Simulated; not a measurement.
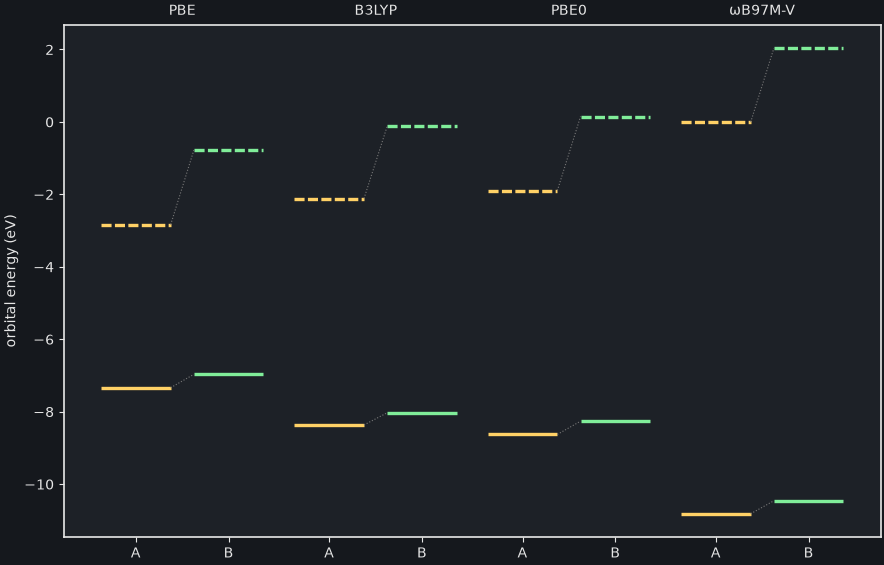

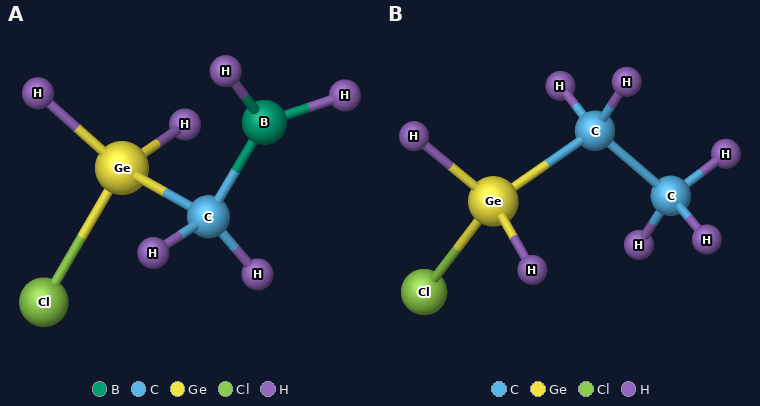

One change: A, CH₆BClGe (SMILES B[CH2][GeH2][Cl]), becomes B, C₂H₇ClGe (SMILES C[CH2][GeH2][Cl]). BH₂ on C is replaced by CH₃. HOMO (solid) and LUMO (dashed) computed in def2-TZVPP at PBE0-D4/def2-TZVP geometries, both minima by their frequencies, gas phase. Empty levels above zero depend strongly on the basis.

### What does the change do to HOMO and LUMO?

PBE: the HOMO rises by 0.37 eV, the LUMO rises by 2.06 eV, and the separation goes from 4.50 to 6.19 eV. B3LYP: the HOMO rises by 0.34 eV, the LUMO rises by 2.00 eV, and the separation goes from 6.25 to 7.91 eV. PBE0: the HOMO rises by 0.37 eV, the LUMO rises by 2.05 eV, and the separation goes from 6.73 to 8.41 eV. ωB97M-V: the HOMO rises by 0.36 eV, the LUMO rises by 2.04 eV, and the separation goes from 10.81 to 12.49 eV.

### Do the functionals agree on the effect?

They agree on the direction for both levels; the HOMO shift lies between 0.34 and 0.37 eV and the LUMO shift between 2.00 and 2.06 eV, while the separations themselves differ by up to 6.3 eV between functionals.

Caveats: one conformer of each flexible molecule.
